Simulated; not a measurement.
YbSb

The calculation's input:

```
crystal:
  lattice:
    - [0.0, 2.9609988716, 2.9609988716]
    - [2.9609988716, 0.0, 2.9609988716]
    - [2.9609988716, 2.9609988716, 0.0]
  atoms:
    - { symbol: Yb, position: [0.5, 0.5, 0.5], spin: 0.05 }
    - { symbol: Sb, position: [0.0, 0.0, 0.0] }
basis:
  ecutwfc: 420
  ecutrho_ratio: 4
kpoints:
  mp_grid: { grid: [8, 8, 8] }
hamiltonian:
  xc: pbe
  hubbard: { sites: [{ species: Yb, l: f, u_eff: 4.0 }] }
scf:
  occupations: { method: gaussian, width: 0.05 }
  lower_state_search: "off"
output:
  forces: true
  stress: true
  eigenvalues: true
  populations: true
  hubbard: { sites: [{ species: Yb, l: f }] }
  eigenstates:
    nscf_kmesh: { grid: [18, 18, 18] }
    de_dk: true
    e_range: [-2.5, 2.5]
  write_density: true
  write_potential: true
  elf: true
  volumetric_format: npy
magnetization:
  spin_polarized: true
checkpoint:
  read: start.run
  write: ck
  compress: false
  write_wavefunctions: false
  write_every: 100000
```

Run with:

```sh
dft run input.yaml --threads 4 --pin off --max-ram 9216MiB --backend cpu --events-out ev --progress --plain --runs-dir out
```

Below, planes, directions and counts refer to the conventional cell (a = 5.92 Å, b = 5.92 Å, c = 5.92 Å, α = 90.00°, β = 90.00°, γ = 90.00°).

Space group Fm-3m; started from the rocksalt prototype; computed pressure about 11 GPa in this cell; Hubbard U of 4 eV on Yb f only; the program warned that a starting moment wasn't kept; spin-polarised, but the moments vanished.

Method: DFT PBE+U, scalar-relativistic, plane waves, PAW.

The density is the valence pseudo-density of a PAW calculation; it isn't the true density close to the nuclei.

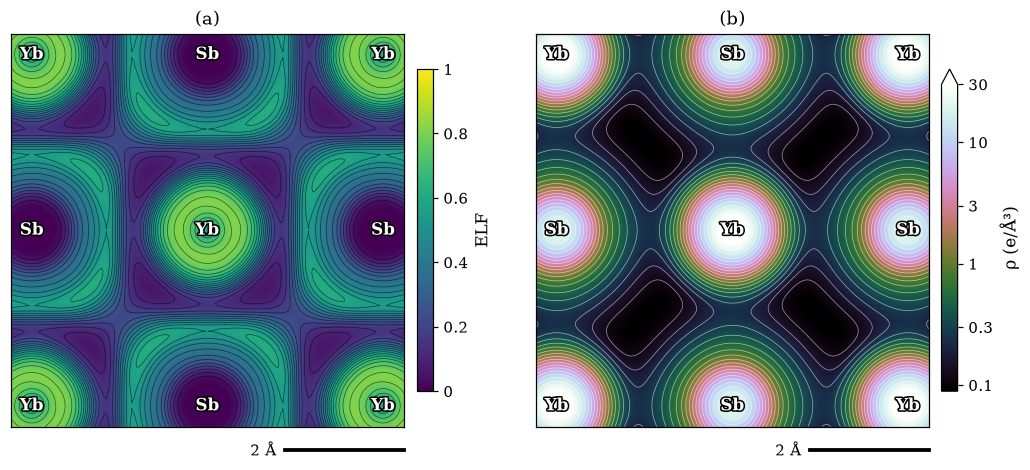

Figure 1. (a) electron localisation function; (b) valence electron density on the (100) plane of the conventional cell.

Read the bonding off the picture.

Answer. The plane passes through Yb and Sb nuclei.
Yb–Sb (2.96 Å): the density is about 0.25 e/Å³ at the midpoint; the ELF peaks at about 0.55 in the valence shell of Sb, 1.3 Å from its nucleus, and is about 0.35 at the midpoint.
Between the atoms the lowest density in this plane is 0.09 e/Å³.
The features right at Yb lie inside the PAW spheres, where the map follows smoothed inner orbitals and isn't to be read closely.

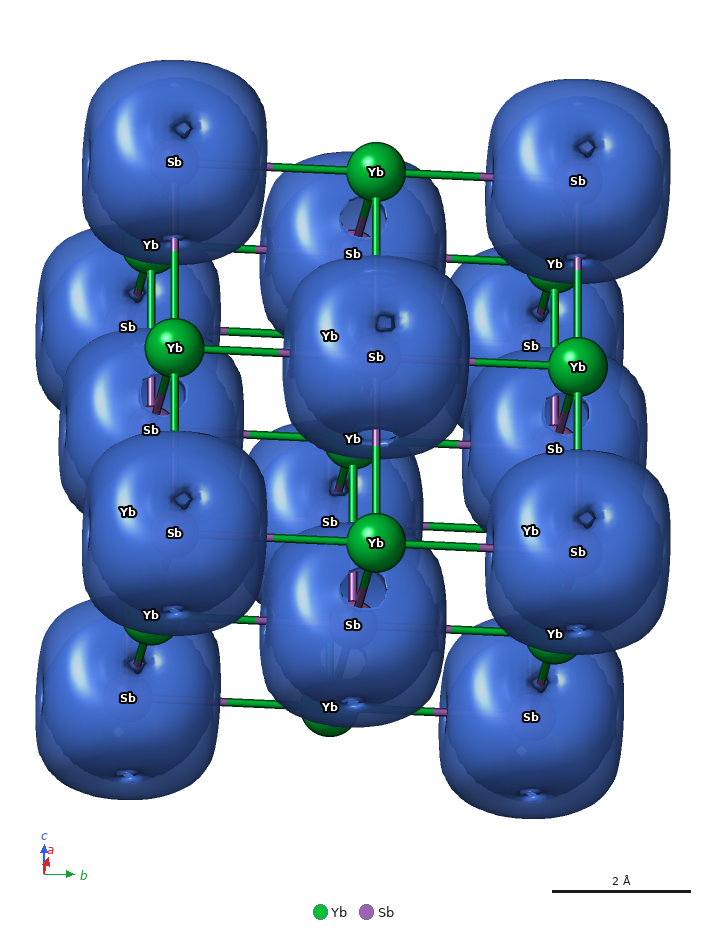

Figure 2. Isosurface of the ELF at 0.55 (blue), seen at an oblique angle. Only the valence region is drawn (cores and ρ < 0.01 e/Å³ removed). Sticks mark near contacts.

Where are the electrons localised?

Answer. The ELF exceeds this value in four regions wrapped around Sb (the valence shell of each), counted in one cell of 8 atoms. Any copies at cell faces, edges or corners count once.

Does the calculation give a band gap?

Answer. It is gapless in this calculation (a metal or semimetal).

Cost: the PBE+U single point behind this (2 atoms in its input) needed 3.5 s of wall time on 4 threads of Intel Xeon 6975P-C (Granite Rapids), with a peak memory of 0.68 GiB. The host was shared with other jobs. The program was a development build.
